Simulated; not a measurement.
## Wannier-function calculation of RbAgBr₂

RbAgBr₂ (R-3m, 4 atoms in the cell), computed with maximally localised Wannier functions of r2SCAN bands, plane waves, PAW, no spin polarisation.

The structure was built on a prototype by a generator; it need not be a known phase. The geometry comes from this level: r2SCAN. It belongs to a series of runs on one base structure; here: anion s p.

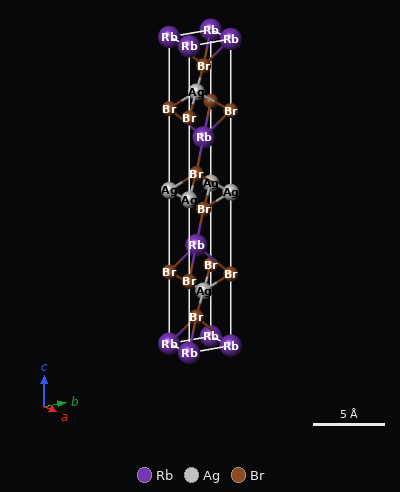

Fig. 1: The structure as given in the input (ball-and-stick view of the cell 3 times as large as that of the calculation, set on its symmetry axes, seen slightly off an axis). An atom can appear more than once, as a periodic image.

## The input
```yaml
crystal:
  lattice:
    - [2.2206807698, 1.2821106402, 7.3199795562]
    - [-2.2206807698, 1.2821106402, 7.3199795562]
    - [0.0, -2.5642212804, 7.3199795562]
  atoms:
    - { symbol: Rb, position: [1.0, 0.0, 0.0] }
    - { symbol: Ag, position: [0.5, 0.5, 0.5] }
    - { symbol: Br, position: [0.233509743, 0.233509743, 0.233509743] }
    - { symbol: Br, position: [0.766490257, 0.766490257, 0.766490257] }
kpoints:
  mp_grid: { grid: [6, 6, 6] }
  band_path:
    path:
      - [[0.0, 0.0, 0.0], [0.5, 0.5, 0.5], [0.8128811341572, 0.1871188658428, 0.5]]
      - [[0.5, -0.1871188658428, 0.1871188658428], [0.5, -3.50955594383e-17, -5.7174895147e-17], [0.0, 0.0, 0.0], [0.3435594329214, -0.3435594329214, -1.503900037658e-17]]
      - [[0.6564405670786, 7.451892714455e-17, 0.3435594329214], [0.5, 1.123408016233e-16, 0.5], [0.0, 0.0, 0.0]]
    npoints: 10
hamiltonian:
  xc: r2scan
scf:
  occupations: { method: fixed }
  n_extra_bands: 6
output:
  forces: false
  stress: false
  eigenvalues: true
  wannier:
    kmesh: [4, 4, 4]
    projections: [{ species: Br, l: s, shell: 4 }, { species: Br, l: p, shell: 4 }]
    minimise: true
    write_hr: true
    conv_tol: 1.0e-08
    max_iter: 3000
  write_density: true
  write_potential: true
  elf: true
  volumetric_format: npy
```

## File wannier.win
```
! dft wannier90 interface
! projections by site (counted from 0) and shell: 2 4S, 3 4S, 2 4P, 3 4P
! states of the run's bands (counted from 1): 6-7, combinations of 11-21
! their least projectability: 0.8331
num_bands = 8
num_wann  = 8
num_iter  = 2000
conv_tol = 1e-8
conv_window = 5
guiding_centres = true
ws_search_size = 3 2 2
write_hr = true

begin unit_cell_cart
Ang
       2.2206807697755298       1.2821106402141278             7.3199795562
      -2.2206807697755298       1.2821106402141278             7.3199795562
                      0.0      -2.5642212804282556             7.3199795562
end unit_cell_cart

begin atoms_frac
Rb                       1.0                      0.0                      0.0
Ag                       0.5                      0.5                      0.5
Br               0.233509743              0.233509743              0.233509743
Br               0.766490257              0.766490257              0.766490257
end atoms_frac

mp_grid = 4 4 4
```

Run as:
```bash
dft run input.yaml --threads 4 --pin off --max-ram 3686MiB --backend cpu --events-out ev --progress --plain --runs-dir out
```

## Log
```
basis.fft_grid_basis auto: the FFT boxes are laid along the combinations [[1, -1, 0], [0, 1, 0], [0, -1, 1]] of the cell's own vectors, 4.441, 7.756 and 4.441 Å long. The dense box has 36×60×36 points. Along the cell's own vectors, as sized, it would have 60×60×60, 2.78 times as many. Of the 12 symmetry operations that the crystal satisfies within crystal.symmetry.tolerance (time reversal apart; of a slab, those that keep its plane) the dense box along the cell's own vectors carries 12, and the one as laid loses 8 of those. basis.fft_grid_basis: typed keeps the cell's own vectors: state it where this run's energies or levels are differenced outside the engine with another run's, or held beside a run that keeps those vectors. Those combinations have planes normal to reciprocal vector 3, as the cell's own vectors have. Each planar average written beside output.write_density, output.write_potential has a row for each plane of the box: 36. The volumetric files lie along those combinations, not along the cell's own vectors: a cube or XSF file states them, and fields.json those of NumPy files.
scf.n_extra_bands = 6 over 21 filled bands (N_el = 42.0): the run solves 27 bands
Engine: dft, aarch64-unknown-linux-gnu
Pseudopotentials: kind: paw
Pseudopotential: Rb, paw, valence charge 9, recommended cutoff 500 eV (meta_gga), Rb.paw
Pseudopotential: Ag, paw, valence charge 19, recommended cutoff 500 eV (meta_gga), Ag.paw
Pseudopotential: Br, paw, valence charge 7, recommended cutoff 500 eV (meta_gga), Br.paw
Functional definition: r2SCAN
  parameter k0 = 0.174
  parameter k1 = 0.065
  parameter a1 = 4.9479
  exchange = r2scan_x(k0 = k0, k1 = k1, a1 = a1)
  correlation = r2scan_c
Crystal: 4 atoms, lattice volume = 125.047 Å³
Basis set: ecut = 500 eV, 3189 PW (Γ), FFT grids on a1−a2, a2, −a2+a3, exchange–correlation on 144×240×144 points (64 copies of the dense FFT grid, shifted against one another)
Bands: 27, of which v1, the nominal top of the filled ones, is band 21 counted from 1 (20 counted from 0)
Symmetry: 12 space group operations
Space group: R-3m (ITA 166), of the structure as read, at distance tolerance 5.0e-5 Å
k-points: 32 of 216
Non-local potential: Rb, projectors of the file, l = 0: 3, l = 1: 2, l = 2: 2
Non-local potential: Ag, projectors of the file, l = 0: 3, l = 1: 2, l = 2: 2, l = 3: 1
Non-local potential: Br, projectors of the file, l = 0: 2, l = 1: 2, l = 2: 2
PAW form: soft (Blöchl's): semilocal exchange-correlation on the pseudo side does not see the compensation charge
PAW frozen core: Rb, regenerated for the run's functional (the file was generated under x = pbe(κ = 0.804, μ = 0.2195149727645171), c = pbe(β = 0.06672455060314922))
PAW frozen core: Ag, regenerated for the run's functional (the file was generated under x = pbe(κ = 0.804, μ = 0.2195149727645171), c = pbe(β = 0.06672455060314922))
PAW frozen core: Br, regenerated for the run's functional (the file was generated under x = pbe(κ = 0.804, μ = 0.2195149727645171), c = pbe(β = 0.06672455060314922))
PAW one-centre angular grid: Rb, 302 points (default); XC on 160 Gauss nodes
PAW one-centre angular grid: Ag, 590 points (default); XC on 160 Gauss nodes
PAW one-centre angular grid: Br, 302 points (default); XC on 160 Gauss nodes
Initial density: superposition of atomic densities (neutral atoms: chi_scale 0, normalization atom), corrected by the library's trained network
Initial wavefunctions: pseudopotential atomic-orbital guess
Functional: x = r2scan, c = r2scan; τ floored in thin density (d = 2e-4 eV/Å³)
SCF iter   1: F=—  HF=-16472.343143 eV  |F-HF|=—  |Δ(HF+E_count)|=         —  Δρ=4.68e-3  dr2=2.28e-2  dr2_τ=9.16e-3  ethr=1.77e-3  ⟨swp⟩=5.4  Hψ=3328  notcnv=0  defer=125
preconditioner: auto → Resta (q_TF=auto, 2.275 Å⁻¹)  ε∞=3.6  [insulator: Δε(μ)=2.834 eV  Ē_g=11.684 eV  n_scr=28 (ndim 8)  ℏωp=18.8 eV  f_vac=0.076  ε∞_Penn≈3.6]
SCF iter   2: F=—  HF=-16472.358863 eV  |F-HF|=—  |Δ(HF+E_count)|=   1.57e-2  Δρ=2.39e-3  dr2=4.06e-3  dr2_τ=6.98e-4  ethr=5.42e-5  ⟨swp⟩=3.0  Hψ=1760  notcnv=0  defer=128
SCF iter   3: F=—  HF=-16472.359345 eV  |F-HF|=—  |Δ(HF+E_count)|=   4.82e-4  Δρ=7.57e-4  dr2=5.51e-4  dr2_τ=4.24e-5  ethr=9.68e-6  ⟨swp⟩=2.9  Hψ=1398  notcnv=0  defer=128
SCF iter   4: F=—  HF=-16472.359390 eV  |F-HF|=—  |Δ(HF+E_count)|=   4.54e-5  Δρ=1.50e-4  dr2=2.39e-5  dr2_τ=1.27e-6  ethr=1.31e-6  ⟨swp⟩=2.0  Hψ=1237  notcnv=0  defer=128
SCF iter   5: F=—  HF=-16472.359399 eV  |F-HF|=—  |Δ(HF+E_count)|=   8.15e-6  Δρ=2.66e-5  dr2=7.36e-7  dr2_τ=2.02e-7  ethr=5.70e-8  ⟨swp⟩=2.0  Hψ=1363  notcnv=0  defer=99
SCF iter   6: F=-16472.359399 eV  HF=-16472.359399 eV  |F-HF|=2.53e-8  |Δ(HF+E_count)|=   5.98e-7  Δρ=4.64e-6  dr2=3.98e-8  dr2_τ=5.24e-9  ethr=2.38e-10  ⟨swp⟩=11.0  Hψ=4462  notcnv=0
SCF 1 converged in 6 iterations: F = -16472.359399 eV  dr2 = 3.98e-8
  greatest PAW one-centre occupation: 1.003 electrons in one spin orbital (limit 2), on the Ag atom at site 1 (counted from 0), in its partial waves of l = 1
```

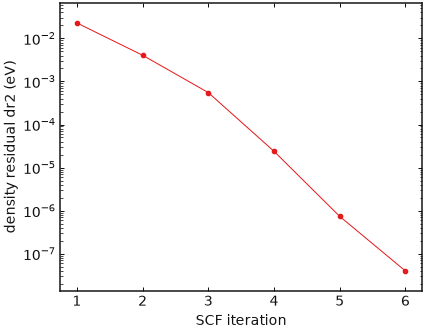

Fig. 2: Convergence of the self-consistent field: density residual dr2 against the SCF iteration. The residual falls at every step.

```
NSCF: frozen V_eff on 73 k-points
NSCF: frozen V_eff on 16 k-points
the Wannier pass solved 16 of the 64 points of its mesh, and has the states at the others by symmetry: states obtained by the crystal's operations at points that were solved too leave a residual of 5.30e-13 eV (read by the count's bands and the next), within 8.33e-6 eV
SCF converged after 6 iterations
Free energy (F): -16472.359399 eV
Harris-Foulkes:  -16472.359399 eV  (|F-HF|=2.53e-8)
Internal energy: -16472.359399 eV  (E = F + TS)
E sigma→0 (E₀):  -16472.359399 eV
Fermi energy:    4.091467 eV
--- Per-component energies (eV) ---
  E_band       = -546.246059
  E_kinetic    = 990.819808
  E_local      = -5018.443560  (includes V_loc(G=0)·N_el)
  E_nonlocal   = 397.660341
  E_hartree    = 2089.237453
  E_xc         = -803.562520
  E_vxc        = -640.908499  (∫ρ·V_xc dr)
  E_paw        = -11101.560180  (= ΣΔE_a)
  E_vpaw       = -492.152293  (= ΣTr[D̂ρ^β])
  E_aug_tail   = 0.000062  (compensation charges beyond the density's cutoff)
  E_vtau       = 38.303998  (kinetic-family band-sum trace: ∫τ·v_τ [+ j·A + Jᵃ·Aᵃ] dr)
  E_ewald      = -3025.538178
  E_core_change = -0.972626  (= ΣΔE_core)
  E_smearing   = -0.000000  (= −TS)
  E_closure    = -0.000000  (closes the sum)
  Σ components = -16472.359399   (vs F -16472.359399, Δ=0.00e0)
--- Band table (eV; the first three rows and the last of 32) ---
  k-point 0: bands = ["-87.5597", "-50.2611", "-50.2316", "-50.2316", "-22.3862", "-10.1194", "-9.8872", "-5.8769", "-5.8769", "-5.7992", "0.8199", "1.1293", "1.1293", "2.2736", "2.2736", "2.6588", "2.8948", "2.8948", "3.0666", "3.9850", "3.9850", "6.8429", "9.4495", "10.1952", "11.6697", "11.6697", "12.3933"]
  k-point 1: bands = ["-87.5597", "-50.2611", "-50.2316", "-50.2316", "-22.3817", "-10.0829", "-9.8704", "-5.9301", "-5.8942", "-5.8249", "0.9760", "1.1686", "1.1875", "1.9595", "2.1509", "2.4534", "2.8155", "2.8770", "3.0004", "3.7892", "3.9700", "7.6109", "9.7874", "10.2658", "11.2160", "11.6735", "11.9518"]
  k-point 2: bands = ["-87.5597", "-50.2611", "-50.2318", "-50.2316", "-22.3728", "-9.9893", "-9.8578", "-6.0288", "-5.9285", "-5.8726", "1.0210", "1.2183", "1.2964", "1.6530", "2.0515", "2.3972", "2.5125", "2.6470", "2.7516", "3.6269", "4.0099", "8.6162", "9.6021", "10.4161", "11.6130", "12.2173", "12.5811"]
  k-point 31: bands = ["-87.5597", "-50.2611", "-50.2316", "-50.2316", "-22.3861", "-10.1732", "-9.8265", "-5.8771", "-5.8771", "-5.8132", "1.0865", "1.1605", "1.1605", "2.2754", "2.2754", "2.4655", "2.7177", "2.7748", "2.7748", "4.0915", "4.0915", "7.8763", "8.9118", "9.6272", "11.4855", "11.4855", "12.0051"]
Wannier search: line search 1 of at most 3000: gauge-dependent spread (as the search counts it) 3.4440467 Å², largest recent change 7.1e-2 Å² and fall left 6.1e-4 Å² against conv_tol 1.0e-8 Å², 0 stops escaped
```

## File v_z.tsv
```
# z_ang	v_es[eV]	v_tot[eV]
# format = dft-planar-average/11
# xc	r2scan
# density_cutoff_ev	2000
# datasets	Rb=:simpson_from_first_knot:soft:shift=0	Ag=:simpson_from_first_knot:soft:shift=0	Br=:simpson_from_first_knot:soft:shift=0
# lattice	2.220680770	1.282110640	7.319979556
# lattice	-2.220680770	1.282110640	7.319979556
# lattice	0.000000000	-2.564221280	7.319979556
# sites	4
# site	37	2.220680770	1.282110640	7.319979556
# site	47	0.000000000	0.000000000	10.979969334
# site	35	0.000000000	0.000000000	5.127859635
# site	35	0.000000000	0.000000000	16.832079034
0.000000	9.834904e-1	-8.346091e0
0.215448	9.837802e-1	-8.340092e0
0.430895	1.026283e0	-8.273663e0
0.646343	1.168457e0	-8.088653e0
0.861791	1.411506e0	-7.798368e0
1.077238	1.717425e0	-7.450549e0
1.292686	2.024784e0	-7.113607e0
1.508134	2.282440e0	-6.834445e0
1.723581	2.471911e0	-6.600403e0
1.939029	2.598486e0	-6.389476e0
2.154477	2.710436e0	-6.156676e0
2.369924	2.874138e0	-5.836791e0
2.585372	3.130140e0	-5.459343e0
2.800820	3.487455e0	-5.120449e0
3.016267	3.917781e0	-4.820333e0
3.231715	4.346972e0	-4.517494e0
3.447163	4.679478e0	-4.264003e0
3.662610	4.857491e0	-4.128769e0
3.878058	4.905813e0	-4.093902e0
4.093506	4.857491e0	-4.128769e0
4.308953	4.679478e0	-4.264003e0
4.524401	4.346972e0	-4.517494e0
4.739849	3.917781e0	-4.820333e0
4.955296	3.487455e0	-5.120449e0
5.170744	3.130140e0	-5.459343e0
5.386191	2.874138e0	-5.836791e0
5.601639	2.710436e0	-6.156676e0
5.817087	2.598486e0	-6.389476e0
6.032534	2.471911e0	-6.600403e0
6.247982	2.282440e0	-6.834445e0
6.463430	2.024784e0	-7.113607e0
6.678877	1.717425e0	-7.450549e0
6.894325	1.411506e0	-7.798368e0
7.109773	1.168457e0	-8.088653e0
7.325220	1.026283e0	-8.273663e0
7.540668	9.837802e-1	-8.340092e0
```

## File wannier.spreads.toml
```
omega_i_ang2 = 16.347523181012974
omega_d_ang2 = 0.010167367442312105
omega_od_ang2 = 1.6395096023470934
omega_total_ang2 = 17.997200150802378
least_projectability = 0.8330771625813902
b_vectors_match_mmn = true
n_iter = 32
converged = true
rejected_fitted_steps = 2

[[wannier]]
r = [-0.000000016794491026127928, 0.0000000006292803933225237, 5.616472515813239]
spread = 2.049704398570647

[[wannier]]
r = [-0.0000000006209655459989532, 0.00000001162617962008316, 16.343466170734843]
spread = 2.0497044900947685

[[wannier]]
r = [-0.42931786433249464, 0.2478667849360709, 17.049106202890712]
spread = 2.316298399972652

[[wannier]]
r = [-0.4293178364028678, -0.24786677157151274, 4.910832481910246]
spread = 2.3162985567586922

[[wannier]]
r = [0.000000005851977494562385, 0.49573354284008814, 4.910832493615983]
spread = 2.31629855851002

[[wannier]]
r = [0.42931784786864885, -0.247866772163184, 4.910832506746722]
spread = 2.3162985599699972

[[wannier]]
r = [0.000000020274552894932072, -0.4957335511192342, 17.049106147581515]
spread = 2.3162985772548836

[[wannier]]
r = [0.4293178489876402, 0.24786675154119847, 17.049106154424972]
spread = 2.3162986096708664

[[curvature_check]]
after_line_search = 18
omega_tilde_before_ang2 = 1.9850520968355918
krylov_steps = 40
lowest_ritz_value_ang2 = -0.7418546626320045
residual_ang2 = 5.418829040080989e-21
settled = true
first_negative_step = 3
curvature_along_ang2 = -0.741610466115716
angle_rad = 0.6131517354290322
omega_tilde_after_ang2 = 1.8408403037145387
outcome = "escaped"

[[curvature_check]]
after_line_search = 32
omega_tilde_before_ang2 = 1.6496769697894056
krylov_steps = 28
lowest_ritz_value_ang2 = 0.3782305553457663
residual_ang2 = 3.106865802088357e-9
settled = true
outcome = "no-negative-curvature"
```

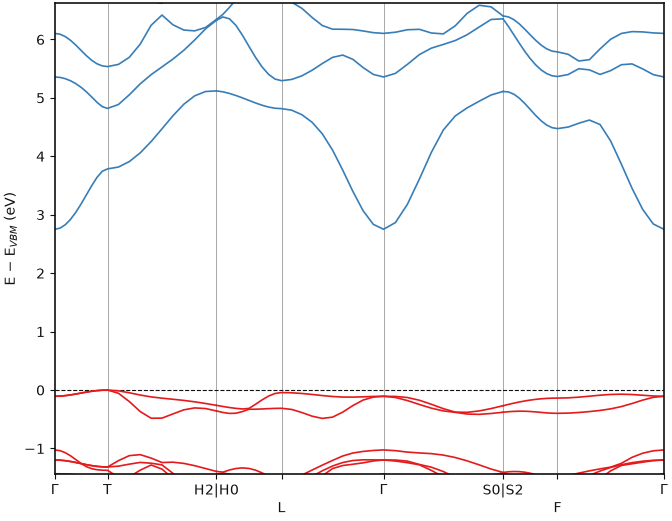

Fig. 3: Band structure along Γ–T–H2|H0–L–Γ–S0|S2–F–Γ, with energies from the valence-band top. There is a gap of 2.75 eV on this path, indirect, from T to Γ.

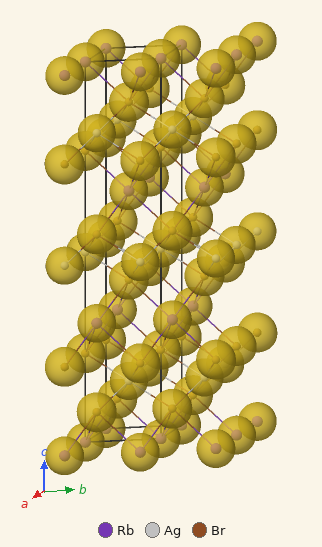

Fig. 4: Isosurface of the valence charge density (pseudo) at 0.4 e/Å³ (yellow), seen slightly off an axis. Sticks mark near contacts. The outline is the cell set on symmetry axes. At this value the density breaks into separate islands; it holds about 75 % of the electrons treated as valence (semicore included). It is pinched off along the Ag–Br (2.95 Å) and Rb–Br (3.37 Å) contacts. On the grid the lowest density along these lines, outside the cores, is 0.18 e/Å³ (Ag–Br, 2.95 Å) and 0.08 e/Å³ (Rb–Br, 3.37 Å). The fields are those of the smooth PAW valence density.

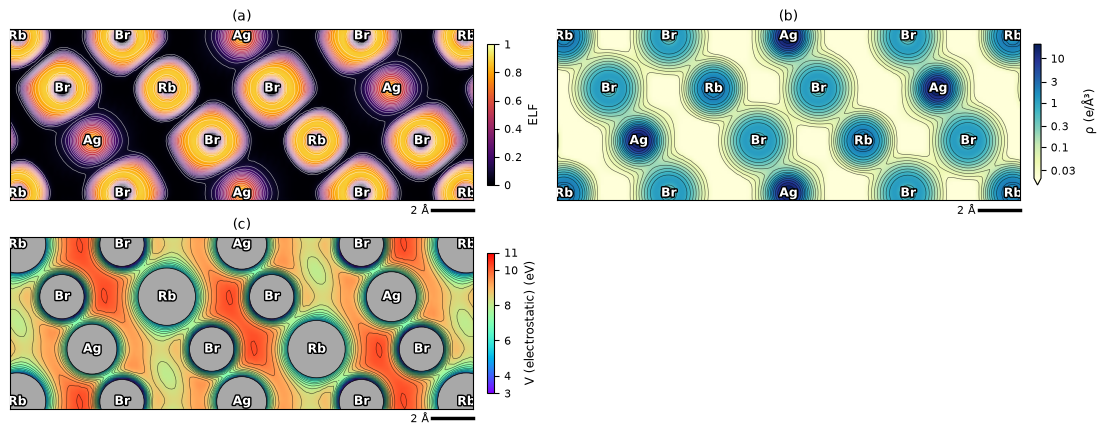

Fig. 5: (a) ELF; (b) valence charge density (pseudo); (c) electrostatic potential energy of an electron on the (110) plane of the conventional cell. Grey discs, where drawn, cover atomic cores. Ag–Br (2.95 Å): ρ is about 0.19 e/Å³ halfway; the ELF peaks at about 0.90 in the valence shell of Br, 0.8 Å from its nucleus, and drops to about 0.10 between the two atoms, as expected for ionic bonding with no shared pair. Away from the nuclei the density in this plane falls to 0.006 e/Å³ at its lowest. The strong features right at Rb and Ag lie inside the PAW spheres (semicore, d or f shells) and say nothing about bonding. Outside the cores the potential energy rises away from the atoms and is highest about 2.1 Å from the nearest atoms; outside the discs it spans about 7 eV, and its zero is arbitrary.

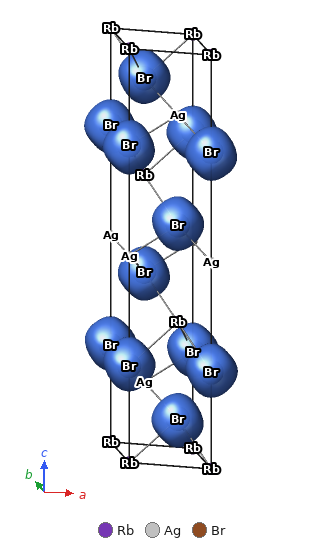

Fig. 6: Isosurface of the ELF at 0.7 (blue), seen slightly off an axis. Only the valence region is drawn (cores and ρ < 0.01 e/Å³ removed). Sticks mark near contacts. The outline is the cell set on symmetry axes. Rb–Br (3.37 Å): the ELF peaks at about 0.90 in the valence shell of Br, 0.9 Å from its nucleus, and drops to about 0.05 between the two atoms, which marks ionic bonding with no shared pair.

## Results in brief

```tsv
quantity	value
outcome	converged
space group (tolerance 0.01 Å)	R-3m (166)
electrons treated	42
free energy	−16472.3594 eV
total spread of the Wannier functions	17.997 Å²
Fermi energy	4.091 eV
gap on the k-point mesh	2.75 eV
hardware	4 threads of Arm Neoverse V2, 24 GiB of memory available, shared host
wall time	8.1 s (CPU time 31 s)
peak memory	0.74 GiB
```
